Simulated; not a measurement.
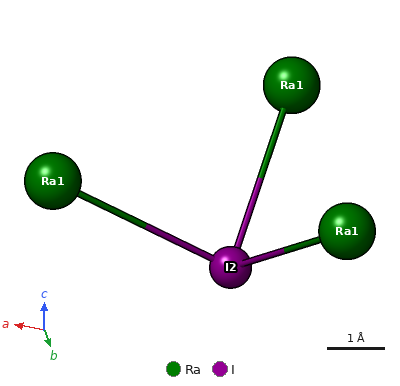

A crystal of RaI₂ (built on the CdCl2 type) (coarse preliminary run), before the relaxation. Style: ball-and-stick. Shown: the atoms within 5.0 Å of the atom that moves most (axes of the conventional cell (3 times the calculation's cell)), from a free direction. Lengths and directions refer to the drawn axes.

The calculation used DFT PBEsol, scalar-relativistic, plane waves, PAW.

Input
```yaml
crystal:
  lattice:
    - [2.7755214832, 1.6024480754, 8.3914467698]
    - [-2.7755214832, 1.6024480754, 8.3914467698]
    - [0.0, -3.2048961509, 8.3914467698]
  atoms:
    - { symbol: Ra, position: [0.0, 0.0, 0.0] }
    - { symbol: I, position: [0.252, 0.252, 0.252] }
    - { symbol: I, position: [0.748, 0.748, 0.748] }
basis:
  ecutwfc: 600
  ecutrho_ratio: 5
kpoints:
  mp_grid: { grid: [4, 4, 4] }
hamiltonian:
  xc: pbesol
scf:
  occupations: { method: gaussian, width: 0.05 }
output:
  forces: true
  stress: true
  eigenvalues: true
relax:
  f_tol: 0.04
  max_steps: 40
  cell: { stress_tol: 0.4, fix: [volume] }
```

**Where does the relaxation end?**

The largest moves relative to the cell, 0.51 Å, are those of I2 and I3. I2 goes along +c. Ra stays in place. The drawn cell changes at constant volume: a = b 5.551 → 5.308 Å (−4.4 %), c 25.174 → 27.528 Å (+9.3 %). Some distances before and after: Ra1–I2 3.803 → 3.519 Å. Among the angles between lasting bonds that change: Ra1–I2–Ra1 93.7° → 97.9°. The space group stays R-3m (No. 166). Over 6 accepted moves (7 points after the start) the energy falls by 0.425 eV per cell of the calculation. The largest force component goes from 0.72 to 0.029 eV/Å. Pressure: −2.25 GPa at the start and −0.15 GPa at the end. The SCF was repeated once at an unchanged geometry on a basis and grid sized afresh for the cell, which shifted the energy by less than 0.05 meV per cell of the calculation at most. The run took roughly 3 core-minutes on a shared host.

Step by step:

```tsv
step	E − E(0), meV/atom	largest force component, eV/Å	pressure, GPa	note
0	0.00	0.7230	-2.25	
1	-77.76	0.4637	-1.66	
2	-123.84	0.1773	-0.90	
3	-134.66	0.0815	-0.10	
4	-136.78	0.0337	-0.20	
5	-140.48	0.0403	-0.26	
6	-141.64	0.0289	-0.15	
7	-141.64	0.0291	-0.15	same geometry, new basis
```

Final geometry:

```
CELL_PARAMETERS angstrom
2.65423 1.53242 9.17588
-2.65423 1.53242 9.17588
0.00000 -3.06485 9.17588
ATOMIC_POSITIONS crystal
Ra 0.00000 0.00000 0.00000
I 0.27053 0.27053 0.27053
I 0.72947 0.72947 0.72947
```

The end point in the same view:

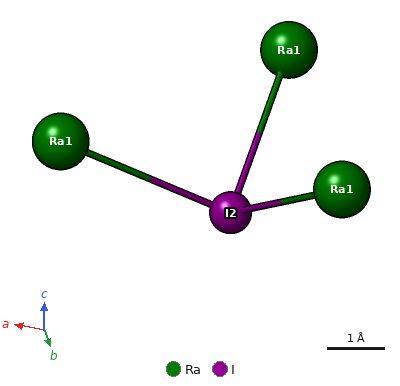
